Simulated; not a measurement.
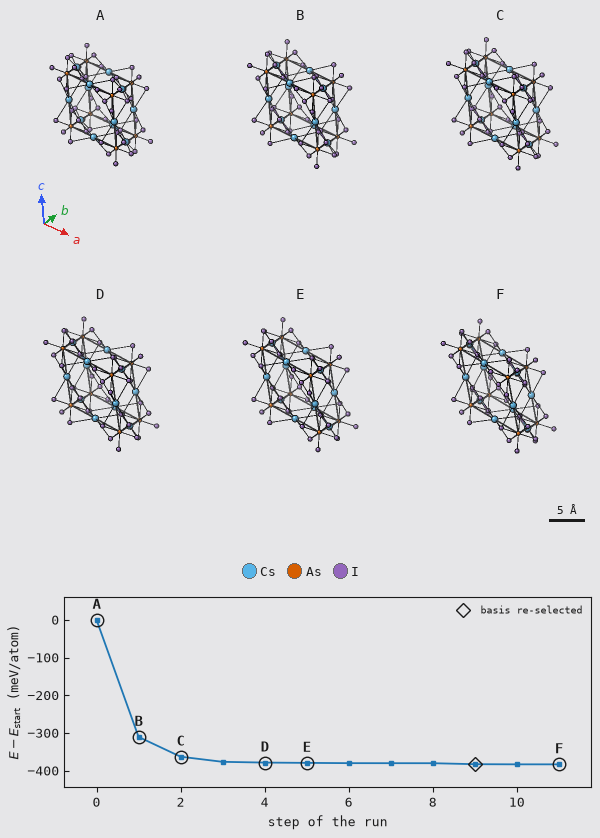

Frames of a relaxation of crystalline Cs₃AsI₆ (built on the K3RuF6-2 type type), marked on the history of the run. Style: ball-and-stick. Shown: the cell of the calculation, slightly off an axis.

All numbers below come from DFT, PBEsol, plane waves, PAW.

The input:
```yaml
crystal:
  lattice:
    - [8.40949968, 0.0, 0.0]
    - [-2.20669639, 8.15060689, 0.0]
    - [-1.7428535, -2.27409869, 8.00066096]
  atoms:
    - { symbol: Cs, position: [0.0, 0.0, 0.5] }
    - { symbol: Cs, position: [0.0, 0.5, 0.0] }
    - { symbol: Cs, position: [0.5, 0.0, 0.0] }
    - { symbol: As, position: [0.0, 0.0, 0.0] }
    - { symbol: I, position: [0.785018, 0.069072, 0.783102] }
    - { symbol: I, position: [0.214982, 0.930928, 0.216898] }
    - { symbol: I, position: [0.062222, 0.782841, 0.781396] }
    - { symbol: I, position: [0.937778, 0.217159, 0.218604] }
    - { symbol: I, position: [0.7698, 0.77276, 0.062379] }
    - { symbol: I, position: [0.2302, 0.22724, 0.937621] }
kpoints:
  mp_grid: { grid: [4, 4, 4] }
hamiltonian:
  xc: pbesol
scf:
  occupations: { method: fermi_dirac, width: 0.03 }
relax:
  f_tol: 0.01
  cell: {}
  max_steps: 120
output:
  write_density: true
  write_potential: true
  elf: true
  volumetric_format: npy
```

Launched with:
```bash
dft run input.yaml --threads 4 --pin off --max-ram 4608MiB --backend cpu --events-out ev --progress --plain --runs-dir out
```

What happens along the run?

The run was cut off at its time limit before the relaxation converged, so the last structure is only a point on the way. The largest moves relative to the cell, 0.48 Å, are those of I5 and I6. I5 goes roughly along [−2 −3 −2]. Cs and As stay in place. The drawn cell changes as follows: a 8.409 → 9.265 Å (+10.2 %), b 8.444 → 9.266 Å (+9.7 %), c 8.498 → 9.271 Å (+9.1 %), α 101.8° → 108.2°, β 101.8° → 108.2°, γ 105.1° → 108.4°; the volume changes by +16.4 %. Among the contacts that change: I5–I10 3.489 → 4.055 Å, I5–I8 3.497 → 4.057 Å, Cs2–I7 3.315 → 3.757 Å, Cs1–I5 3.340 → 3.760 Å. Among the angles between lasting bonds that change: Cs1–I5–Cs3 160.6° → 174.2°, Cs1–I7–Cs2 162.4° → 174.2°, Cs2–I9–Cs3 163.0° → 173.9°. Within 0.06 Å the space group is C2/m at the start and R-3m at the end; at a tighter tolerance small leftover displacements or strains of the cell lower it. Over 10 accepted moves (11 points after the start) the energy falls by 383 meV per atom. Largest force component: 2.3 eV/Å at the start, 0.0019 eV/Å at the end. The pressure goes from 7.44 to 0.00 GPa. At 1 point the geometry stayed and the basis and grid were re-selected for the new cell (energy shift of 2.6 meV per atom at most each time). The run took 5.7 min on 4 threads of Arm Neoverse V2, with other jobs on the host, peak memory 2.3 GiB. From step 0 to 1: I atoms move most (0.20 Å), volume +9.8 %, energy −310 meV per atom. From step 1 to 2: I atoms move most (0.08 Å), volume +9.6 %, energy −52.5 meV per atom. From step 2 to 4: I atoms move most (0.19 Å), volume +3.7 %, energy −15.6 meV per atom. From step 4 to 5: I atoms move most (0.05 Å), volume −2.1 %, energy −0.8 meV per atom. From step 5 to 11: I atoms move most (0.14 Å), volume −4.7 %, energy −3.9 meV per atom.
